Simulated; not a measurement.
# Hf3F: one candidate structure

Aim: relax Hf3F from this start, Li3N type (P6/mmm, No. 191), and see where it ends.

Program: an electronic-structure code. Level of theory: DFT PBE, scalar-relativistic, plane waves, PAW. These are calculated values, not measurements.

**1. Starting point**

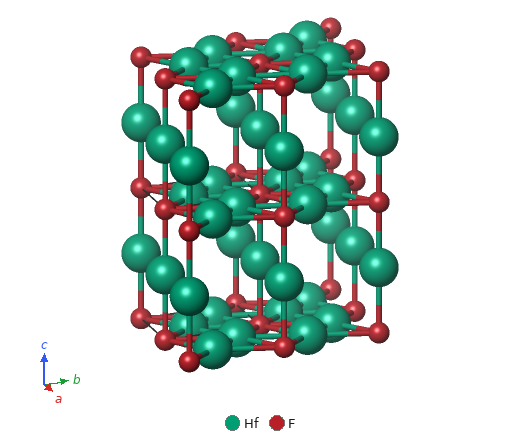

Start, viewed slightly off an axis; hafnium teal, fluorine red. 2×2×2 cells are drawn. Atoms on the faces are drawn again on the opposite ones.

Coordinates:

```
CELL_PARAMETERS angstrom
4.29739 0.00000 0.00000
-2.14869 3.72165 0.00000
0.00000 0.00000 4.53545
ATOMIC_POSITIONS crystal
Hf 0.00000 0.00000 0.50000
Hf 0.33333 0.66667 0.00000
Hf 0.66667 0.33333 0.00000
F 0.00000 0.00000 0.00000
```

**2. Probe: one point at the start**

Input file input.yaml:

```yaml
crystal:
  lattice:
    - [4.2973863022, 0.0, 0.0]
    - [-2.1486931511, 3.7216457077, 0.0]
    - [0.0, 0.0, 4.5354452976]
  atoms:
    - { symbol: Hf, position: [0.0, 0.0, 0.5] }
    - { symbol: Hf, position: [0.3333333333, 0.6666666667, 0.0] }
    - { symbol: Hf, position: [0.6666666667, 0.3333333333, 0.0] }
    - { symbol: F, position: [0.0, 0.0, 0.0] }
basis:
  ecutwfc: 420
kpoints:
  mp_grid: { grid: [6, 6, 4] }
hamiltonian:
  xc: pbe
scf:
  occupations: { method: gaussian, width: 0.1 }
  lower_state_search: "off"
output:
  forces: true
  stress: true
  eigenvalues: true
```

Run with:

```console
dft run input.yaml --threads 1 --pin off --max-ram 2560MiB --backend cpu --events-out ev --progress --plain --runs-dir out
```

Log, shortened:

```text
[...]
SCF converged after 10 iterations
Free energy (F): -47967.199318 eV
[...]
E sigma→0 (E₀):  -47967.191625 eV
Entropy (-TS):   -0.015385 eV (-3.846 meV/atom)
Fermi energy:    19.470721 eV
[...]
--- Forces (eV/Å), atoms counted from 1 ---
  atom   1  Hf     0.00000000     0.00000000     0.00000000
  atom   2  Hf    -0.00000000     0.00000000     0.00000000
  atom   3  Hf    -0.00000000    -0.00000000     0.00000000
  atom   4  F      0.00000000    -0.00000000     0.00000000
[...]
--- Stress (GPa, compression-positive) ---
       32.131317       0.000000       0.000000
       -0.000000      32.131317       0.000000
        0.000000       0.000000      -4.825526
  P = ⅓ Tr σ = 19.8124 GPa (198.124 kbar)
--- Band table (eV; the first three rows and the last of 21) ---
[...]
```

It took 2.4 s on 1 thread of Intel Xeon 6975P-C (Granite Rapids), shared host; peak memory 0.4 GiB.

From the probe: pressure 19.8 GPa, largest force 0.00 eV/Å, gap on this mesh none (metal). Stress or forces are large, so a loose relaxation on a coarse mesh comes first.

(Part 1 of 3 ends here.)
